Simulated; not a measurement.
**CH7NSi (SMILES CN[SiH3]): density, localisation and related maps**

```xyz
10

C    -1.0742    0.5509   -0.6868
N     0.3290    0.2414   -0.5160
Si    0.9294   -0.6831    0.7988
H    -1.3081    0.7331   -1.7395
H    -1.6776   -0.3040   -0.3694
H    -1.4093    1.4221   -0.1082
H     0.9460    0.9229   -0.9275
H     0.2108   -1.9857    0.8307
H     0.7531   -0.0638    2.1490
H     2.3839   -0.8850    0.5718
```

Geometry: PBE0-D4/def2-TZVP.

Level of theory: isolated molecule in a Gaussian basis; Kohn-Sham density functional theory, functional PBE0-DH.

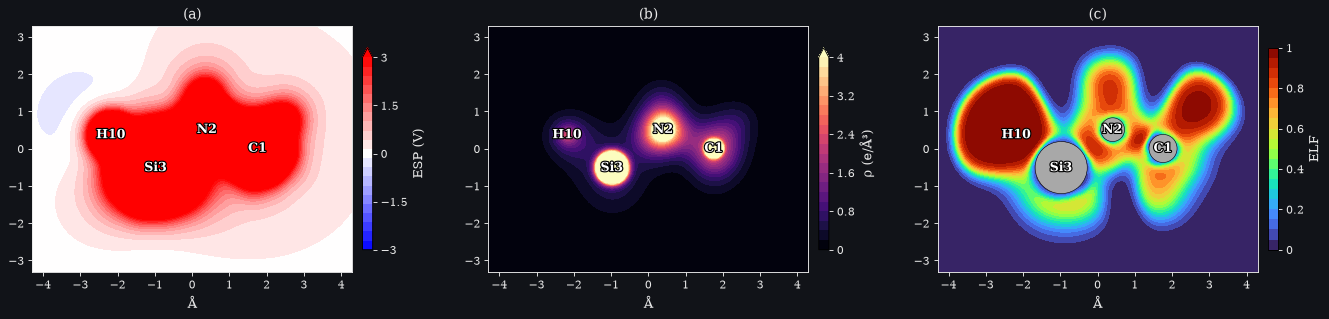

Figure 1. (a) electrostatic potential; (b) electron density; (c) electron localisation function on the plane of atoms N2, Si3 and H10. Grey discs cover the atomic cores in the ELF map.

What do the fields say about this system?

The section cuts through C, N, Si and H sites. C–N (1.45 Å): ρ at the midpoint is about 1.7 e/Å³; the ELF peaks at about 0.95 between the atoms, as expected for a shared electron pair. Si–N (1.72 Å): ρ at the midpoint is about 0.98 e/Å³; the ELF peaks at about 0.90 between the atoms, as expected for a shared but strongly polarised pair. Si–H (1.49 Å): ρ at the midpoint is about 0.68 e/Å³; the ELF climbs to about 1 towards the hydrogen, as it does in any bond to H. The potential has no marked negative region in this plane.

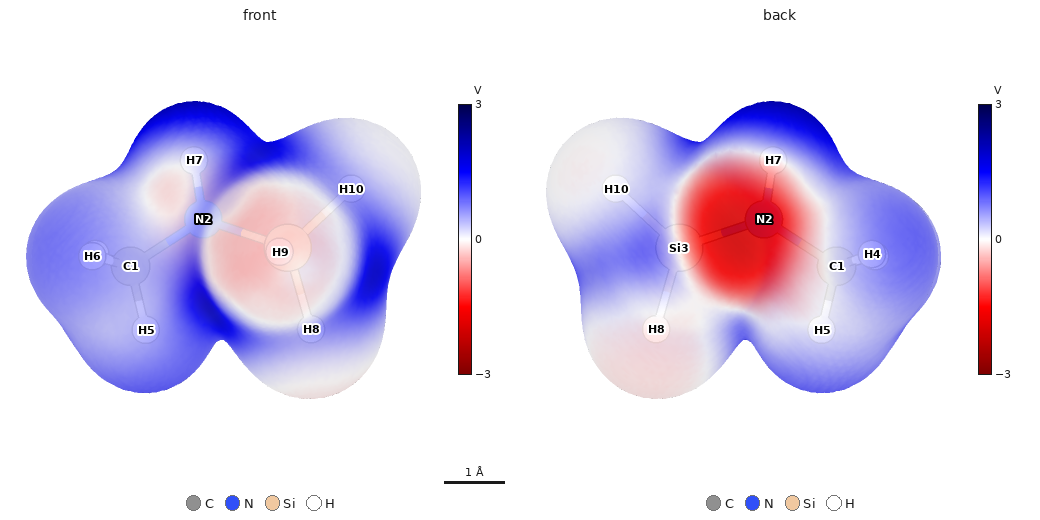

Figure 2. The molecular electrostatic potential painted on the density surface at 0.004 e/bohr³, seen from the front and from behind; the colour scale runs from red (negative) to blue (positive).

Which sites attract a positive test charge, and which a negative one?

A positive charge is drawn to the negative regions and a negative charge to the positive ones. The most negative region (about −1.9 V, or −44 kcal/mol for a unit charge) lies over N2, the most positive (about +2.0 V, or +46 kcal/mol for a unit charge) over H7. N2 is a likely acceptor of a hydrogen bond.

What dipole moment does the calculation give?

Its dipole moment is 1.09 D.

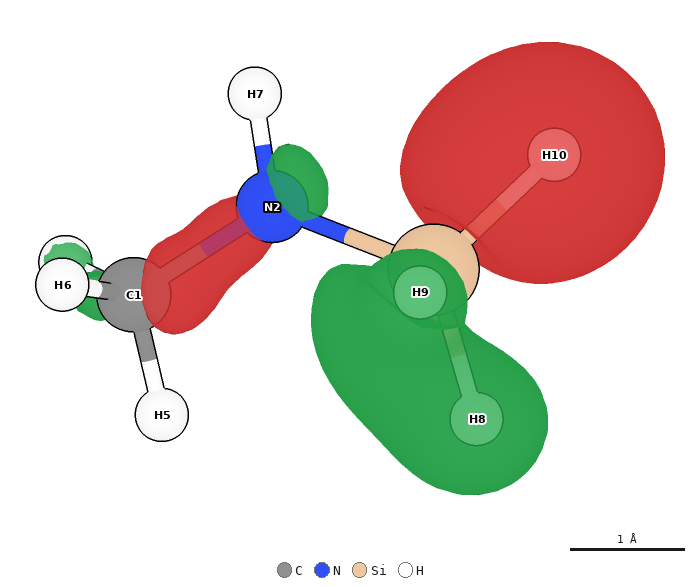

Figure 3. The HOMO−1 at ±0.15 Å⁻³ᐟ² (green and red are the two phases), seen at a tilt.

Where does this orbital lie, and at what energy?

By Hirshfeld shares it lies mainly on Si3 (about 40 %), H10 (about 35 %) and H8 (about 10 %). Its energy is −10.97 eV.

Time and hardware: the run behind this (10 atoms in its input) took 8.4 s (wall time) on one thread of Arm Neoverse N1. Launch command: `dft run run.yaml --threads 1 --pin off --max-ram 2610MiB --events-out events.jsonl --progress --plain --runs-dir runs`. The host was shared, and the program was a development build.
